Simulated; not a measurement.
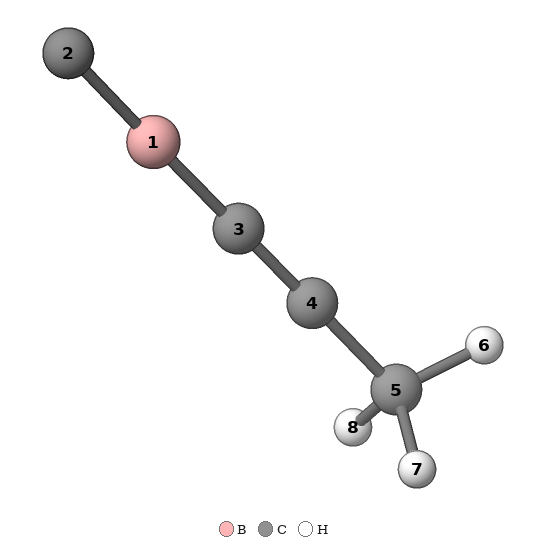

Numbered structure. The computed structure is the end point of a PBE-D4/def2-SVP optimisation. No frequency run is at hand to confirm it as a minimum.

Q: How are the neighbours of atom 3 arranged?

A: C3 has 2 neighbours (B1 at 1.45, C4 at 1.25 Å); the arrangement is linear.

Q: Describe the coordination of atom 5.

A: C5 has 4 neighbours (C4 at 1.44, H6 at 1.11, H7 at 1.11, H8 at 1.11 Å); the arrangement is tetrahedral.

Q: How are the neighbours of atom 4 arranged?

A: C4 has 2 neighbours (C3 at 1.25, C5 at 1.44 Å); the arrangement is linear.

Q: Describe the coordination of atom 1.

A: B1 has 2 neighbours (C2 at 1.48, C3 at 1.45 Å); the arrangement is linear.

Timing: the calculation behind this (8 atoms in its input) took 30 s (wall time) on 2 threads of Arm Neoverse V1. The host was shared with other jobs. The program was a development build.
